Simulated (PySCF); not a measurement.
Geometry relaxation of SiPH3ClO5F

SiPH3ClO5F, computed with PBE0-D3(BJ)/def2-SVP geometry optimisation, gas phase (PySCF 2.14.0).

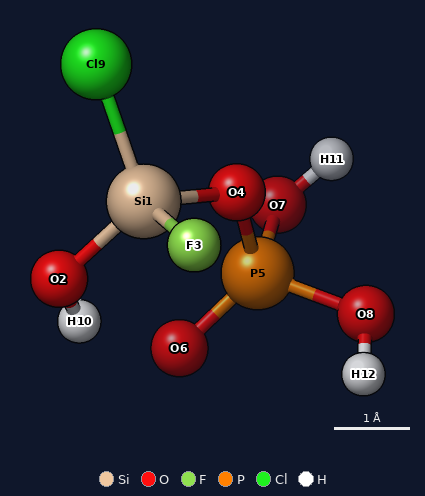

Fig. 1: The input geometry (ball-and-stick view, seen at a tilt; atoms are numbered from 1 in the order of the input). Bond lengths as drawn: Cl–Si 1.97 Å, F–Si 1.64 Å, H–O 0.95 to 0.98 Å, O–P 1.45 to 1.60 Å and O–Si 1.60 to 1.62 Å.

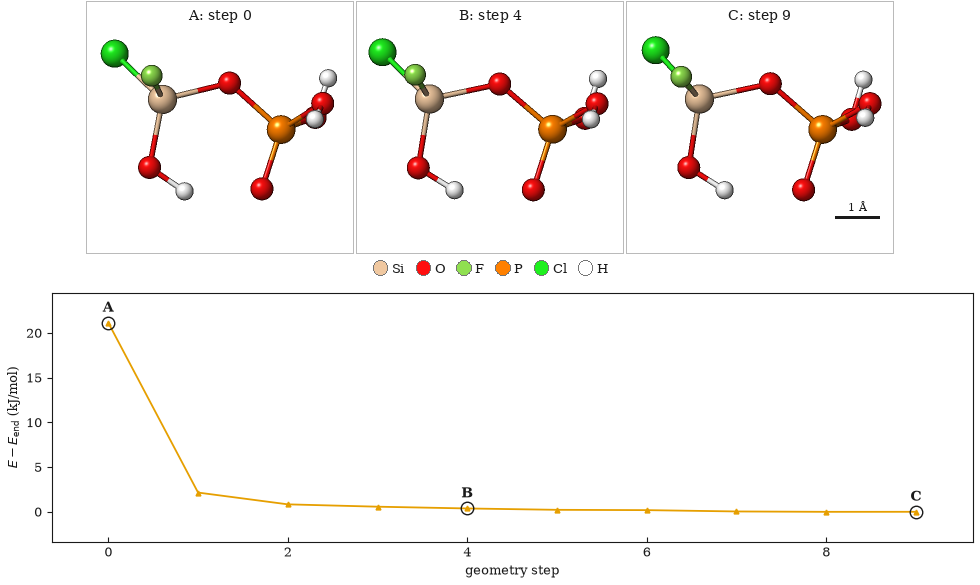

Fig. 2: Frames of the relaxation (ball-and-stick view, seen at a tilt) above the curves, on which the letters mark them (steps are counted from 0).

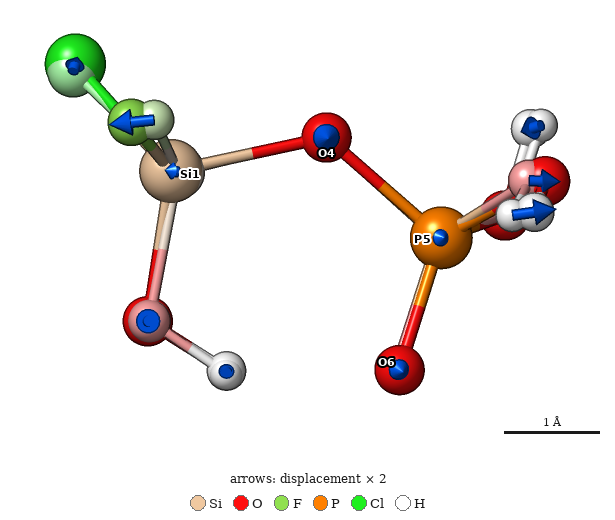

Fig. 3: Start (faint) and end (solid) with the displacements as blue arrows, magnified 2 times (ball-and-stick view, seen at a tilt). The two geometries are laid on each other by the best rigid fit. The largest moves after the best rigid fit, 0.24 Å, are those of F3 and H12. Largest moves by element: F 0.24 Å, H 0.24 Å, O 0.22 Å, Cl 0.11 Å, P 0.09 Å, Si 0.08 Å. Distances before and after: Si1–Cl9 1.965 → 2.025 Å, Si1–O4 1.623 → 1.678 Å, Si1–F3 1.638 → 1.604 Å, P5–O6 1.452 → 1.481 Å. Among the angles that change: O2–Si1–F3 107.5° → 112.9°, Si1–O4–P5 122.8° → 126.7°, O2–Si1–O4 113.9° → 110.1°. After 9 geometry steps the energy has fallen by 21.1 kJ/mol. The largest force component goes from 2.3 to 0.02 eV/Å. (Atoms are counted from 1 in the order of the input.)

The input that produced these results follows, with the program's output.

Input:
```
{"job": {"xc": "PBE0", "basis": "def2-SVP", "d3": "d3bj", "grid": 2, "kind": "geom", "shake": 0.01}, "charge": 0, "multiplicity": 1}
Si    -0.280935     1.547645    -0.685132
O     -0.960157     0.782252    -1.912224
F     -1.483510     2.210256     0.208293
O      0.498381     0.570315     0.350368
P      0.279127    -1.018264     0.379301
O     -0.541924    -1.527829    -0.705077
O      1.759927    -1.555844     0.443662
O     -0.254240    -1.286258     1.846029
Cl     0.985836     2.964132    -1.187094
H     -0.985835    -0.188510    -1.801723
H      2.240690    -1.218320     1.195578
H     -1.218870    -1.307159     1.885020
```

The first line tells a small driver script what to run in PySCF; the rest is the geometry in Å.

Launched with:
```bash
OMP_NUM_THREADS=1 python <driver script> task.json out
```

What the program printed:
```
step   0  E = -1567.53877701  max force = 0.044976
step   1  E = -1567.54600987  max force = 0.015560
step   2  E = -1567.54651179  max force = 0.005101
step   3  E = -1567.54661192  max force = 0.002225
step   4  E = -1567.54668687  max force = 0.002213
step   5  E = -1567.54674514  max force = 0.001303
step   6  E = -1567.54675804  max force = 0.002628
step   7  E = -1567.54681482  max force = 0.001467
step   8  E = -1567.54683055  max force = 0.000281
step   9  E = -1567.54682927  max force = 0.000383
optimisation converged
```

Trajectory as extended XYZ (Å, eV, eV/Å), 10 frames, from step=0 to step=9:
```
12
Properties=species:S:1:pos:R:3:forces:R:3 step=0 energy=-42654.90276
Si   -0.2809    1.5476   -0.6851   -2.3128   1.1751   0.4972
O    -0.9602    0.7823   -1.9122   -0.0509  -0.2021  -0.7264
F    -1.4835    2.2103    0.2083    0.6866  -0.1839  -0.4024
O     0.4984    0.5703    0.3504    0.5155  -0.9439   0.6224
P     0.2791   -1.0183    0.3793    1.1520   0.5362   1.2651
O    -0.5419   -1.5278   -0.7051   -0.9657  -0.7425  -1.3880
O     1.7599   -1.5558    0.4437    0.0026  -0.5687  -0.5054
O    -0.2542   -1.2863    1.8460   -0.2695  -0.2126   0.5548
Cl    0.9858    2.9641   -1.1871    0.8650   1.0884  -0.4835
H    -0.9858   -0.1885   -1.8017   -0.0138  -0.1261   0.0049
H     2.2407   -1.2183    1.1956    0.4321   0.1949   0.4843
H    -1.2189   -1.3072    1.8850   -0.0411  -0.0149   0.0771
12
Properties=species:S:1:pos:R:3:forces:R:3 step=1 energy=-42655.09958
Si   -0.0622    1.9108   -0.7833    0.8001  -0.2753  -0.4330
O    -0.6543    1.0891   -2.0415   -0.0880   0.0629   0.0074
F    -1.1645    2.6353    0.0986   -0.5329   0.2109   0.3389
O     0.7224    0.8331    0.2452   -0.0448   0.0090   0.0653
P     0.5636   -0.7669    0.2965   -0.1400   0.0951  -0.0096
O    -0.2678   -1.2905   -0.8140    0.0754   0.0093   0.0694
O     2.0493   -1.3228    0.3424    0.0247   0.0806   0.0685
O     0.0343   -1.0744    1.7795    0.0909   0.0254  -0.1129
Cl    1.2550    3.3569   -1.3483   -0.1062  -0.2025   0.0680
H    -0.6500    0.1157   -1.8927   -0.0194   0.0160   0.0250
H     2.5749   -0.9852    1.0824   -0.0442  -0.0361  -0.0786
H    -0.9299   -1.1091    1.8285   -0.0156   0.0046  -0.0083
12
Properties=species:S:1:pos:R:3:forces:R:3 step=2 energy=-42655.11324
Si   -0.0535    1.9039   -0.7873    0.2623   0.0094  -0.0959
O    -0.6649    1.0903   -2.0408   -0.0665   0.0136   0.0124
F    -1.1734    2.6393    0.0909   -0.0998   0.0044   0.0419
O     0.7166    0.8350    0.2559   -0.0791   0.0828   0.0431
P     0.5642   -0.7622    0.2976    0.0046  -0.0218  -0.0306
O    -0.2529   -1.2906   -0.8199   -0.0015   0.0148   0.0512
O     2.0556   -1.3004    0.3457    0.0159  -0.0076   0.0033
O     0.0353   -1.0812    1.7754    0.0122   0.0130  -0.0449
Cl    1.2837    3.3239   -1.3493   -0.0696  -0.1081   0.0353
H    -0.6866    0.1191   -1.8817    0.0279   0.0037  -0.0104
H     2.5757   -0.9613    1.0866   -0.0022  -0.0042  -0.0145
H    -0.9290   -1.1239    1.8201   -0.0040   0.0001   0.0092
12
Properties=species:S:1:pos:R:3:forces:R:3 step=3 energy=-42655.11596
Si   -0.0509    1.8982   -0.7943   -0.0902   0.0872   0.0680
O    -0.6313    1.0881   -2.0645    0.0238  -0.0416  -0.0278
F    -1.2146    2.6129    0.0567    0.1144  -0.0571  -0.0954
O     0.6985    0.8407    0.2711   -0.0248   0.0535   0.0324
P     0.5481   -0.7559    0.3098   -0.0148  -0.0541   0.0238
O    -0.2991   -1.2813   -0.7853    0.0204   0.0071  -0.0272
O     2.0399   -1.2960    0.3174   -0.0023  -0.0221  -0.0308
O     0.0561   -1.0768    1.7981    0.0051  -0.0077   0.0076
Cl    1.2892    3.3233   -1.3129   -0.0072  -0.0044   0.0085
H    -0.6394    0.1156   -1.9138   -0.0484   0.0210   0.0188
H     2.5814   -0.9594    1.0427    0.0175   0.0134   0.0199
H    -0.9070   -1.1175    1.8683    0.0066   0.0049   0.0023
12
Properties=species:S:1:pos:R:3:forces:R:3 step=4 energy=-42655.11800
Si   -0.0487    1.8975   -0.7985   -0.1138   0.0433   0.0283
O    -0.6293    1.0819   -2.0655    0.0257  -0.0013  -0.0178
F    -1.2159    2.6248    0.0342    0.0898  -0.0284  -0.0505
O     0.6866    0.8457    0.2816   -0.0320   0.0046   0.0518
P     0.5473   -0.7530    0.3137    0.0225  -0.0199  -0.0058
O    -0.2932   -1.2774   -0.7869   -0.0121  -0.0196  -0.0102
O     2.0428   -1.2836    0.3177   -0.0086  -0.0133  -0.0120
O     0.0568   -1.0853    1.7996    0.0091  -0.0032   0.0084
Cl    1.3052    3.3075   -1.3149    0.0176   0.0268  -0.0115
H    -0.6587    0.1123   -1.9016   -0.0093  -0.0054   0.0059
H     2.5837   -0.9466    1.0436    0.0083   0.0102   0.0120
H    -0.9059   -1.1318    1.8704    0.0028   0.0064   0.0014
12
Properties=species:S:1:pos:R:3:forces:R:3 step=5 energy=-42655.11959
Si   -0.0462    1.8960   -0.8117   -0.0472  -0.0332   0.0175
O    -0.6028    1.0760   -2.0873    0.0292  -0.0556   0.0079
F    -1.2266    2.6426   -0.0224    0.0193   0.0142   0.0222
O     0.6519    0.8498    0.2994   -0.0670  -0.0432   0.0269
P     0.5343   -0.7526    0.3274    0.0405   0.0112  -0.0498
O    -0.3083   -1.2881   -0.7662   -0.0291   0.0307   0.0007
O     2.0370   -1.2633    0.3116    0.0120   0.0001   0.0101
O     0.0687   -1.0956    1.8183    0.0005   0.0066   0.0172
Cl    1.3363    3.2858   -1.3006    0.0405   0.0514  -0.0341
H    -0.6657    0.1109   -1.9082    0.0160   0.0055  -0.0141
H     2.5843   -0.9175    1.0292   -0.0096   0.0036  -0.0058
H    -0.8921   -1.1521    1.9038   -0.0051   0.0086   0.0014
12
Properties=species:S:1:pos:R:3:forces:R:3 step=6 energy=-42655.11994
Si   -0.0386    1.8904   -0.8283    0.0165  -0.1351  -0.0950
O    -0.5403    1.0427   -2.1098    0.0403   0.0735   0.0122
F    -1.2430    2.6641   -0.1129   -0.0764   0.0751   0.1078
O     0.5978    0.8601    0.3332   -0.0486  -0.0749   0.0452
P     0.5069   -0.7451    0.3467    0.0641   0.0892  -0.0436
O    -0.3498   -1.2784   -0.7371   -0.0266  -0.0342   0.0344
O     2.0172   -1.2323    0.2912    0.0051  -0.0083   0.0224
O     0.0819   -1.1062    1.8448   -0.0029  -0.0078  -0.0088
Cl    1.3798    3.2559   -1.2810    0.0475   0.0578  -0.0447
H    -0.6428    0.0872   -1.9037    0.0204  -0.0442  -0.0110
H     2.5776   -0.8783    0.9949   -0.0239  -0.0022  -0.0198
H    -0.8759   -1.1683    1.9555   -0.0157   0.0112   0.0009
12
Properties=species:S:1:pos:R:3:forces:R:3 step=7 energy=-42655.12148
Si   -0.0368    1.8906   -0.8271    0.0299  -0.0754  -0.0505
O    -0.5356    1.0469   -2.1119    0.0226   0.0304   0.0165
F    -1.2374    2.6641   -0.1014   -0.0419   0.0347   0.0544
O     0.5993    0.8565    0.3317   -0.0296  -0.0342   0.0146
P     0.5057   -0.7477    0.3458    0.0140   0.0485  -0.0183
O    -0.3541   -1.2826   -0.7347   -0.0067  -0.0063   0.0091
O     2.0144   -1.2398    0.2928   -0.0022  -0.0039   0.0123
O     0.0774   -1.1036    1.8444    0.0008  -0.0141  -0.0002
Cl    1.3791    3.2608   -1.2832    0.0183   0.0217  -0.0246
H    -0.6343    0.0891   -1.9124    0.0091  -0.0130  -0.0031
H     2.5742   -0.8834    0.9954   -0.0090   0.0011  -0.0093
H    -0.8811   -1.1590    1.9541   -0.0051   0.0105  -0.0011
12
Properties=species:S:1:pos:R:3:forces:R:3 step=8 energy=-42655.12191
Si   -0.0289    1.8901   -0.8282    0.0144   0.0039  -0.0068
O    -0.5194    1.0463   -2.1150    0.0027   0.0070   0.0029
F    -1.2280    2.6697   -0.1024   -0.0006  -0.0016  -0.0004
O     0.5936    0.8546    0.3367   -0.0047   0.0016   0.0022
P     0.4975   -0.7483    0.3478   -0.0041  -0.0007   0.0052
O    -0.3651   -1.2816   -0.7314    0.0023   0.0052  -0.0050
O     2.0048   -1.2439    0.2932   -0.0005  -0.0059   0.0039
O     0.0696   -1.1056    1.8463   -0.0017  -0.0104  -0.0023
Cl    1.3915    3.2576   -1.2869   -0.0053  -0.0103  -0.0004
H    -0.6213    0.0882   -1.9165   -0.0034   0.0000   0.0010
H     2.5658   -0.8839    0.9927    0.0027   0.0023  -0.0021
H    -0.8893   -1.1512    1.9572   -0.0018   0.0088   0.0018
12
Properties=species:S:1:pos:R:3:forces:R:3 step=9 energy=-42655.12188
Si   -0.0224    1.8896   -0.8295    0.0057   0.0197   0.0096
O    -0.5096    1.0465   -2.1178   -0.0053  -0.0080  -0.0008
F    -1.2209    2.6754   -0.1086    0.0075  -0.0077  -0.0112
O     0.5887    0.8534    0.3408    0.0065   0.0121  -0.0043
P     0.4921   -0.7493    0.3498   -0.0106  -0.0097   0.0061
O    -0.3707   -1.2805   -0.7303    0.0044   0.0042  -0.0070
O     1.9990   -1.2462    0.2950   -0.0054  -0.0046   0.0041
O     0.0630   -1.1076    1.8476    0.0002  -0.0110  -0.0026
Cl    1.4050    3.2505   -1.2866   -0.0059  -0.0127   0.0050
H    -0.6185    0.0892   -1.9188   -0.0009   0.0074   0.0009
H     2.5613   -0.8836    0.9922    0.0032   0.0022  -0.0009
H    -0.8962   -1.1458    1.9594    0.0006   0.0080   0.0014
```

Summary:

- outcome: converged
- total energy: −1567.546829 hartree
- dipole moment: 3.63 D
- point group: C1
- hardware: 1 CPU thread, shared host
- wall time: 2.6 min
- peak memory: 0.8 GiB

Hardware used: one thread of AMD EPYC 7R43. The machine was shared with other jobs.
